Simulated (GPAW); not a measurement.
**Molecular dynamics, with input and output: GeNH₃O**

The run: molecular dynamics of GeNH₃O, SMILES [NH2][Ge][OH]. Method and program: PBE/dzp, RKS, scalar-relativistic datasets (GPAW 26.7.0).

The geometry comes from this level: GFN2-xTB.

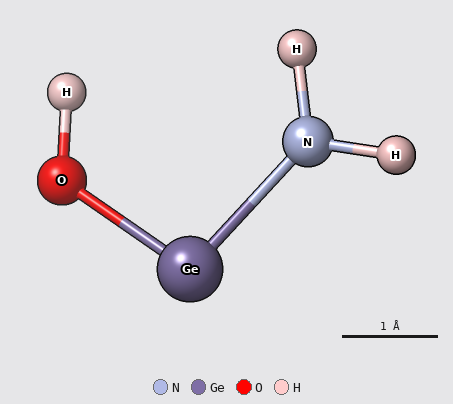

Figure 1. The structure as given in the input (ball-and-stick view, seen at a tilt). Sticks mark near contacts.

### Input (run.py)
```python
import numpy as np
from ase import units
from ase.io import read
from ase.md.velocitydistribution import MaxwellBoltzmannDistribution, Stationary, ZeroRotation
from ase.md.verlet import VelocityVerlet
from gpaw import GPAW

# Geometry
mol = read('gs.xyz')
mol.center(vacuum=4.5)

# DFT calculator
dft = GPAW(mode='lcao',
           basis='dzp',
           h=0.18,
           xc='PBE',
           maxiter=100,
           symmetry='off',
           txt='gs.txt')
mol.calc = dft

rng = np.random.default_rng(269)
MaxwellBoltzmannDistribution(mol, temperature_K=300, rng=rng)
Stationary(mol)
ZeroRotation(mol)
dyn = VelocityVerlet(mol, timestep=0.5 * units.fs, trajectory='md.traj', logfile='-')
dyn.run(30)
```

### File gs.xyz
```
6

N     -0.796200     0.047590    -0.563190
Ge     0.565410    -1.155820    -0.322690
O      1.481050    -0.287460     0.922730
H     -1.542260    -0.092830    -1.226380
H     -0.922260     0.939740    -0.106870
H      1.214260     0.548780     1.296400
```

Run as:
```bash
OMP_NUM_THREADS=1 python run.py
```

### Log
```
DeprecationWarning: Use thermalize_momenta
Time[ps]      Etot[eV]     Epot[eV]     Ekin[eV]    T[K]
0.0000         -28.1376     -28.4416       0.3041   392.1
0.0005         -28.1373     -28.4324       0.2950   380.4
0.0010         -28.1376     -28.4314       0.2938   378.9
0.0015         -28.1380     -28.4360       0.2980   384.2
0.0020         -28.1384     -28.4393       0.3009   388.0
0.0025         -28.1386     -28.4342       0.2956   381.2
0.0030         -28.1385     -28.4173       0.2788   359.5
0.0035         -28.1381     -28.3906       0.2525   325.5
0.0040         -28.1377     -28.3601       0.2224   286.8
0.0045         -28.1373     -28.3329       0.1957   252.3
0.0050         -28.1371     -28.3151       0.1781   229.6
0.0055         -28.1371     -28.3100       0.1729   222.9
0.0060         -28.1374     -28.3167       0.1793   231.1
0.0065         -28.1378     -28.3309       0.1932   249.1
0.0070         -28.1382     -28.3470       0.2088   269.2
0.0075         -28.1385     -28.3585       0.2201   283.8
0.0080         -28.1384     -28.3615       0.2231   287.7
0.0085         -28.1381     -28.3564       0.2184   281.6
0.0090         -28.1376     -28.3483       0.2107   271.7
0.0095         -28.1372     -28.3445       0.2073   267.2
0.0100         -28.1371     -28.3514       0.2143   276.4
0.0105         -28.1374     -28.3712       0.2338   301.5
0.0110         -28.1381     -28.3990       0.2609   336.4
0.0115         -28.1386     -28.4249       0.2863   369.1
0.0120         -28.1389     -28.4399       0.3010   388.1
0.0125         -28.1388     -28.4397       0.3008   387.9
0.0130         -28.1384     -28.4258       0.2874   370.6
0.0135         -28.1380     -28.4050       0.2670   344.3
0.0140         -28.1375     -28.3847       0.2471   318.7
0.0145         -28.1373     -28.3715       0.2342   302.0
0.0150         -28.1373     -28.3693       0.2320   299.1
```

### Trajectory as extended XYZ (Å, eV, eV/Å), 31 frames, from step=0 to step=30
```
6
Properties=species:S:1:pos:R:3:forces:R:3 step=0 time_fs=0.0 energy=-28.44164 temperature=392.1
N     5.2461    5.7034    5.1632    0.0536  -0.0374   0.0495
Ge    6.6077    4.5000    5.4037   -0.2327  -1.2196  -0.9721
O     7.5233    5.3684    6.6491    1.6724  -0.8263   0.7155
H     4.5000    5.5630    4.5000   -0.7553  -0.3143  -0.7744
H     5.1200    6.5956    5.6195    0.0140   0.9269   0.6024
H     7.2565    6.2046    7.0228   -0.6714   1.4320   0.4706
6
Properties=species:S:1:pos:R:3:forces:R:3 step=1 time_fs=0.5 energy=-28.43236 temperature=380.4
N     5.2474    5.7007    5.1640   -0.1382  -0.2934  -0.2401
Ge    6.6067    4.5010    5.4038   -0.1412  -1.2878  -0.9543
O     7.5249    5.3682    6.6485    1.7376  -1.0552   0.5902
H     4.5109    5.5461    4.4837   -0.5493  -0.1833  -0.5391
H     5.1324    6.5908    5.6169   -0.0884   1.1229   0.6318
H     7.2577    6.1935    7.0344   -0.7527   1.6549   0.5980
6
Properties=species:S:1:pos:R:3:forces:R:3 step=2 time_fs=1.0 energy=-28.43141 temperature=378.9
N     5.2487    5.6979    5.1647   -0.4078  -0.4267  -0.5359
Ge    6.6058    4.5020    5.4038   -0.0471  -1.3541  -0.9328
O     7.5268    5.3678    6.6480    1.7197  -1.0330   0.5767
H     4.5204    5.5288    4.4661   -0.2905  -0.0226  -0.2285
H     5.1445    6.5888    5.6158   -0.1719   1.1821   0.5886
H     7.2571    6.1863    7.0474   -0.7512   1.6207   0.6119
6
Properties=species:S:1:pos:R:3:forces:R:3 step=3 time_fs=1.5 energy=-28.43598 temperature=384.2
N     5.2499    5.6951    5.1653   -0.7103  -0.4237  -0.7904
Ge    6.6048    4.5029    5.4039    0.0481  -1.4176  -0.9079
O     7.5290    5.3673    6.6476    1.6182  -0.7715   0.6823
H     4.5292    5.5114    4.4480   -0.0209   0.1594   0.1091
H     5.1563    6.5896    5.6161   -0.2313   1.0993   0.4686
H     7.2548    6.1830    7.0619   -0.6735   1.3540   0.4977
6
Properties=species:S:1:pos:R:3:forces:R:3 step=4 time_fs=2.0 energy=-28.43928 temperature=388.0
N     5.2510    5.6922    5.1658   -0.9998  -0.3073  -0.9713
Ge    6.6039    4.5038    5.4038    0.1442  -1.4772  -0.8791
O     7.5313    5.3667    6.6472    1.4539  -0.3387   0.8842
H     4.5380    5.4945    4.4302    0.2182   0.3365   0.4346
H     5.1675    6.5930    5.6176   -0.2804   0.8890   0.2947
H     7.2508    6.1829    7.0776   -0.5324   0.9125   0.2764
6
Properties=species:S:1:pos:R:3:forces:R:3 step=5 time_fs=2.5 energy=-28.43424 temperature=381.2
N     5.2520    5.6892    5.1662   -1.2411  -0.1117  -1.0620
Ge    6.6029    4.5046    5.4038    0.2411  -1.5313  -0.8455
O     7.5339    5.3660    6.6471    1.2590   0.1692   1.1379
H     4.5474    5.4783    4.4134    0.3980   0.5095   0.7079
H     5.1780    6.5986    5.6197   -0.3190   0.5825   0.0754
H     7.2455    6.1850    7.0940   -0.3580   0.3932  -0.0012
6
Properties=species:S:1:pos:R:3:forces:R:3 step=6 time_fs=3.0 energy=-28.41735 temperature=359.5
N     5.2527    5.6862    5.1663   -1.4128   0.1220  -1.0617
Ge    6.6020    4.5054    5.4037    0.3391  -1.5788  -0.8061
O     7.5367    5.3654    6.6470    1.0632   0.6651   1.3955
H     4.5576    5.4633    4.3982    0.5033   0.6608   0.9172
H     5.1878    6.6055    5.6221   -0.3528   0.2274  -0.1584
H     7.2394    6.1881    7.1103   -0.1767  -0.1161  -0.2841
6
Properties=species:S:1:pos:R:3:forces:R:3 step=7 time_fs=3.5 energy=-28.39060 temperature=325.5
N     5.2532    5.6833    5.1663   -1.5079   0.3780  -0.9809
Ge    6.6010    4.5062    5.4037    0.4385  -1.6187  -0.7602
O     7.5397    5.3648    6.6472    0.8835   1.0909   1.6214
H     4.5691    5.4499    4.3853    0.5525   0.7730   1.0460
H     5.1967    6.6130    5.6240   -0.3800  -0.1300  -0.3862
H     7.2328    6.1909    7.1260   -0.0125  -0.5652  -0.5462
6
Properties=species:S:1:pos:R:3:forces:R:3 step=8 time_fs=4.0 energy=-28.36010 temperature=286.8
N     5.2534    5.6804    5.1661   -1.5274   0.6445  -0.8366
Ge    6.6001    4.5068    5.4035    0.5394  -1.6509  -0.7080
O     7.5428    5.3644    6.6477    0.7292   1.4104   1.7934
H     4.5819    5.4384    4.3749    0.5324   0.8556   1.0952
H     5.2047    6.6202    5.6250   -0.3988  -0.4405  -0.5845
H     7.2262    6.1923    7.1404    0.1339  -0.8998  -0.7650
6
Properties=species:S:1:pos:R:3:forces:R:3 step=9 time_fs=4.5 energy=-28.33294 temperature=252.3
N     5.2533    5.6776    5.1657   -1.4815   0.9011  -0.6468
Ge    6.5992    4.5075    5.4034    0.6418  -1.6758  -0.6496
O     7.5460    5.3643    6.6484    0.6070   1.6127   1.9014
H     4.5960    5.4289    4.3671    0.4462   0.9117   1.0668
H     5.2117    6.6263    5.6247   -0.4196  -0.6889  -0.7381
H     7.2200    6.1916    7.1529    0.2396  -1.1289  -0.9216
6
Properties=species:S:1:pos:R:3:forces:R:3 step=10 time_fs=5.0 energy=-28.31513 temperature=229.6
N     5.2530    5.6750    5.1653   -1.3714   1.1254  -0.4264
Ge    6.5983    4.5080    5.4032    0.7441  -1.6930  -0.5860
O     7.5493    5.3643    6.6494    0.5174   1.6934   1.9415
H     4.6111    5.4216    4.3618    0.3057   0.9309   0.9539
H     5.2178    6.6308    5.6225   -0.4411  -0.8643  -0.8440
H     7.2143    6.1881    7.1632    0.3079  -1.2441  -1.0097
6
Properties=species:S:1:pos:R:3:forces:R:3 step=11 time_fs=5.5 energy=-28.30997 temperature=222.9
N     5.2525    5.6725    5.1648   -1.2136   1.2999  -0.1797
Ge    6.5975    4.5085    5.4031    0.8468  -1.7039  -0.5183
O     7.5526    5.3647    6.6506    0.4534   1.6603   1.9039
H     4.6270    5.4165    4.3589    0.1243   0.9038   0.7682
H     5.2228    6.6332    5.6184   -0.4563  -0.9519  -0.8999
H     7.2093    6.1817    7.1712    0.3325  -1.2473  -1.0319
6
Properties=species:S:1:pos:R:3:forces:R:3 step=12 time_fs=6.0 energy=-28.31668 temperature=231.1
N     5.2518    5.6703    5.1642   -1.0174   1.4039   0.0826
Ge    6.5967    4.5090    5.4029    0.9487  -1.7090  -0.4475
O     7.5561    5.3652    6.6522    0.4070   1.5152   1.7846
H     4.6432    5.4136    4.3577   -0.1179   0.8477   0.5027
H     5.2267    6.6333    5.6121   -0.4677  -0.9489  -0.9040
H     7.2052    6.1723    7.1766    0.3130  -1.1388  -0.9806
6
Properties=species:S:1:pos:R:3:forces:R:3 step=13 time_fs=6.5 energy=-28.33095 temperature=249.1
N     5.2509    5.6684    5.1637   -0.7979   1.4268   0.3485
Ge    6.5959    4.5094    5.4027    1.0490  -1.7089  -0.3751
O     7.5596    5.3660    6.6541    0.3914   1.2630   1.5874
H     4.6590    5.4128    4.3578   -0.3797   0.7650   0.1788
H     5.2294    6.6312    5.6036   -0.4732  -0.8493  -0.8577
H     7.2018    6.1602    7.1797    0.2439  -0.9266  -0.8640
6
Properties=species:S:1:pos:R:3:forces:R:3 step=14 time_fs=7.0 energy=-28.34695 temperature=269.2
N     5.2498    5.6666    5.1632   -0.5745   1.3636   0.5954
Ge    6.5951    4.5097    5.4024    1.1466  -1.7040  -0.3024
O     7.5631    5.3670    6.6561    0.4283   0.9107   1.3224
H     4.6740    5.4137    4.3583   -0.6364   0.6581  -0.1824
H     5.2311    6.6270    5.5930   -0.4678  -0.6540  -0.7617
H     7.1989    6.1459    7.1807    0.1274  -0.6133  -0.6663
6
Properties=species:S:1:pos:R:3:forces:R:3 step=15 time_fs=7.5 energy=-28.35852 temperature=283.8
N     5.2486    5.6651    5.1628   -0.3759   1.2096   0.7913
Ge    6.5944    4.5100    5.4022    1.2402  -1.6945  -0.2309
O     7.5667    5.3682    6.6584    0.5263   0.4766   0.9950
H     4.6875    5.4162    4.3584   -0.8760   0.5443  -0.5307
H     5.2316    6.6213    5.5807   -0.4540  -0.3590  -0.6163
H     7.1964    6.1301    7.1802   -0.0431  -0.2191  -0.3977
6
Properties=species:S:1:pos:R:3:forces:R:3 step=16 time_fs=8.0 energy=-28.36151 temperature=287.7
N     5.2474    5.6639    5.1625   -0.2321   0.9667   0.8990
Ge    6.5937    4.5103    5.4020    1.3288  -1.6809  -0.1618
O     7.5704    5.3694    6.6608    0.6858  -0.0098   0.6191
H     4.6988    5.4200    4.3572   -1.0566   0.4344  -0.8194
H     5.2311    6.6147    5.5669   -0.4436   0.0085  -0.4336
H     7.1938    6.1138    7.1787   -0.2481   0.2406  -0.0828
6
Properties=species:S:1:pos:R:3:forces:R:3 step=17 time_fs=8.5 energy=-28.35644 temperature=281.6
N     5.2462    5.6627    5.1624   -0.1690   0.6501   0.8877
Ge    6.5931    4.5104    5.4017    1.4111  -1.6634  -0.0966
O     7.5742    5.3706    6.6634    0.8742  -0.5031   0.2248
H     4.7077    5.4249    4.3540   -1.1513   0.3460  -1.0064
H     5.2295    6.6081    5.5520   -0.4185   0.4133  -0.2390
H     7.1906    6.0980    7.1770   -0.4791   0.6885   0.2447
6
Properties=species:S:1:pos:R:3:forces:R:3 step=18 time_fs=9.0 energy=-28.34835 temperature=271.7
N     5.2449    5.6617    5.1625   -0.2030   0.2931   0.7440
Ge    6.5925    4.5105    5.4015    1.4863  -1.6428  -0.0364
O     7.5782    5.3717    6.6659    1.0425  -0.9360  -0.1409
H     4.7137    5.4306    4.3484   -1.1493   0.2864  -1.0576
H     5.2268    6.6025    5.5366   -0.3895   0.8202  -0.0450
H     7.1862    6.0839    7.1758   -0.6877   1.0785   0.5370
6
Properties=species:S:1:pos:R:3:forces:R:3 step=19 time_fs=9.5 energy=-28.34446 temperature=267.2
N     5.2436    5.6608    5.1627   -0.3314  -0.0458   0.4846
Ge    6.5920    4.5106    5.4012    1.5539  -1.6195   0.0182
O     7.5823    5.3727    6.6685    1.1274  -1.2322  -0.4172
H     4.7171    5.4370    4.3403   -1.0512   0.2585  -0.9633
H     5.2233    6.5989    5.5210   -0.3635   1.1954   0.1336
H     7.1802    6.0724    7.1760   -0.8424   1.3482   0.7356
6
Properties=species:S:1:pos:R:3:forces:R:3 step=20 time_fs=10.0 energy=-28.35142 temperature=276.4
N     5.2422    5.6598    5.1630   -0.5370  -0.2927   0.1510
Ge    6.5915    4.5106    5.4009    1.6140  -1.5938   0.0671
O     7.5865    5.3735    6.6709    1.0917  -1.3324  -0.5516
H     4.7179    5.4440    4.3299   -0.8724   0.2591  -0.7474
H     5.2189    6.5981    5.5058   -0.3279   1.4602   0.2674
H     7.1722    6.0641    7.1779   -0.8981   1.4156   0.8033
6
Properties=species:S:1:pos:R:3:forces:R:3 step=21 time_fs=10.5 energy=-28.37122 temperature=301.5
N     5.2407    5.6588    5.1633   -0.7955  -0.3837  -0.2018
Ge    6.5910    4.5106    5.4007    1.6662  -1.5658   0.1103
O     7.5909    5.3741    6.6733    0.9318  -1.2214  -0.5236
H     4.7166    5.4516    4.3177   -0.6423   0.2699  -0.4436
H     5.2137    6.6009    5.4912   -0.2902   1.5474   0.3190
H     7.1620    6.0592    7.1817   -0.8212   1.2780   0.7117
6
Properties=species:S:1:pos:R:3:forces:R:3 step=22 time_fs=11.0 energy=-28.39898 temperature=336.4
N     5.2391    5.6577    5.1635   -1.0769  -0.2825  -0.5281
Ge    6.5907    4.5105    5.4005    1.7109  -1.5351   0.1487
O     7.5955    5.3745    6.6756    0.6791  -0.9334  -0.3555
H     4.7138    5.4599    4.3045   -0.3965   0.2868  -0.0960
H     5.2077    6.6073    5.4774   -0.2456   1.4287   0.3114
H     7.1499    6.0574    7.1873   -0.6327   0.9710   0.4932
6
Properties=species:S:1:pos:R:3:forces:R:3 step=23 time_fs=11.5 energy=-28.42486 temperature=369.1
N     5.2373    5.6566    5.1637   -1.3532   0.0024  -0.7990
Ge    6.5903    4.5103    5.4002    1.7486  -1.5003   0.1833
O     7.6002    5.3748    6.6779    0.3538  -0.5459  -0.1089
H     4.7100    5.4688    4.2910   -0.1550   0.2880   0.2463
H     5.2013    6.6171    5.4643   -0.1827   1.1370   0.2597
H     7.1362    6.0578    7.1940   -0.3674   0.5690   0.2008
6
Properties=species:S:1:pos:R:3:forces:R:3 step=24 time_fs=12.0 energy=-28.43994 temperature=388.1
N     5.2353    5.6555    5.1637   -1.6018   0.4242  -1.0039
Ge    6.5901    4.5101    5.4000    1.7789  -1.4603   0.2152
O     7.6049    5.3750    6.6801   -0.0075  -0.1422   0.1602
H     4.7059    5.4785    4.2781    0.0516   0.2649   0.5489
H     5.1943    6.6297    5.4519   -0.1182   0.7189   0.1827
H     7.1217    6.0597    7.2012   -0.0582   0.1419  -0.1205
6
Properties=species:S:1:pos:R:3:forces:R:3 step=25 time_fs=12.5 energy=-28.43965 temperature=387.9
N     5.2330    5.6544    5.1636   -1.8064   0.9170  -1.1432
Ge    6.5899    4.5099    5.3998    1.8011  -1.4139   0.2450
O     7.6096    5.3752    6.6824   -0.3620   0.2221   0.4134
H     4.7019    5.4887    4.2665    0.2260   0.2258   0.7931
H     5.1871    6.6440    5.4399   -0.0521   0.2390   0.0947
H     7.1070    6.0619    7.2081    0.2445  -0.2514  -0.4176
6
Properties=species:S:1:pos:R:3:forces:R:3 step=26 time_fs=13.0 energy=-28.42581 temperature=370.6
N     5.2303    5.6535    5.1633   -1.9559   1.4153  -1.2219
Ge    6.5897    4.5096    5.3995    1.8138  -1.3598   0.2733
O     7.6143    5.3754    6.6847   -0.6787   0.5156   0.6203
H     4.6984    5.4995    4.2568    0.3475   0.1737   0.9655
H     5.1798    6.6589    5.4281    0.0148  -0.2191   0.0270
H     7.0929    6.0634    7.2140    0.5112  -0.5731  -0.6621
6
Properties=species:S:1:pos:R:3:forces:R:3 step=27 time_fs=13.5 energy=-28.40499 temperature=344.3
N     5.2274    5.6529    5.1627   -2.0416   1.8666  -1.2449
Ge    6.5896    4.5093    5.3993    1.8161  -1.2970   0.3002
O     7.6188    5.3756    6.6871   -0.9423   0.7240   0.7563
H     4.6958    5.5108    4.2494    0.4228   0.1029   1.0599
H     5.1725    6.6732    5.4163    0.0817  -0.6279  -0.0164
H     7.0801    6.0636    7.2184    0.7290  -0.8052  -0.8337
6
Properties=species:S:1:pos:R:3:forces:R:3 step=28 time_fs=14.0 energy=-28.38466 temperature=318.7
N     5.2241    5.6526    5.1620   -2.0685   2.2371  -1.2151
Ge    6.5896    4.5089    5.3991    1.8071  -1.2253   0.3256
O     7.6233    5.3760    6.6897   -1.1356   0.8442   0.8200
H     4.6941    5.5222    4.2446    0.4499   0.0172   1.0754
H     5.1654    6.6861    5.4046    0.1488  -0.9654  -0.0326
H     7.0690    6.0619    7.2207    0.8795  -0.9387  -0.9370
6
Properties=species:S:1:pos:R:3:forces:R:3 step=29 time_fs=14.5 energy=-28.37155 temperature=302.0
N     5.2204    5.6526    5.1610   -2.0388   2.5109  -1.1308
Ge    6.5897    4.5085    5.3989    1.7863  -1.1452   0.3489
O     7.6275    5.3766    6.6923   -1.2699   0.8698   0.8043
H     4.6936    5.5338    4.2423    0.4285  -0.0824   1.0041
H     5.1586    6.6966    5.3927    0.2061  -1.2103  -0.0174
H     7.0599    6.0580    7.2208    0.9639  -0.9832  -0.9711
6
Properties=species:S:1:pos:R:3:forces:R:3 step=30 time_fs=15.0 energy=-28.36929 temperature=299.1
N     5.2164    5.6531    5.1598   -1.9448   2.6791  -0.9881
Ge    6.5898    4.5080    5.3988    1.7538  -1.0575   0.3695
O     7.6316    5.3772    6.6951   -1.3353   0.7985   0.7158
H     4.6940    5.5451    4.2424    0.3527  -0.1786   0.8481
H     5.1524    6.7042    5.3808    0.2546  -1.3473   0.0208
H     7.0532    6.0516    7.2186    0.9729  -0.9345  -0.9310
```

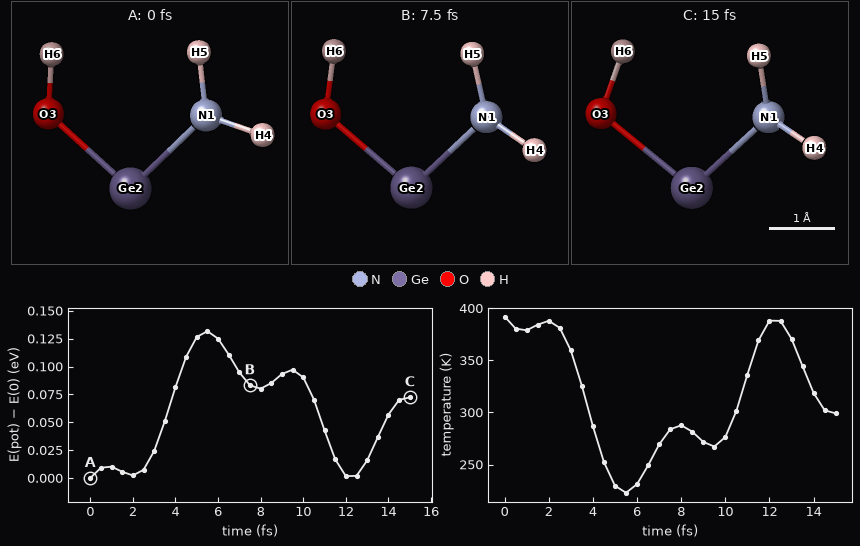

Figure 2. Frames of the molecular dynamics (ball-and-stick, seen at a tilt) above the curves, on which the letters mark them. The trajectory kept here has 31 frames over 15 fs. The temperature starts at 392 K, ranges from 223 to 392 K and averages 318 K over the second half. The potential energy ends 0.072 eV above its first value. After an unweighted best fit of the last frame on the first, the root-mean-square displacement is 0.15 Å.

### Summary

- outcome: finished
- mean temperature over the second half: 318 K
- trajectory: 31 frames kept, 15 fs
- basis functions (step not recorded): 54
- hardware: 1 thread of Intel Xeon @ 2.50GHz (Skylake/Cascade Lake), 189 GiB of memory available, shared host
- wall time: 7.8 min
- peak memory: 0.65 GiB

### Notes

So short a trajectory is not equilibrated.
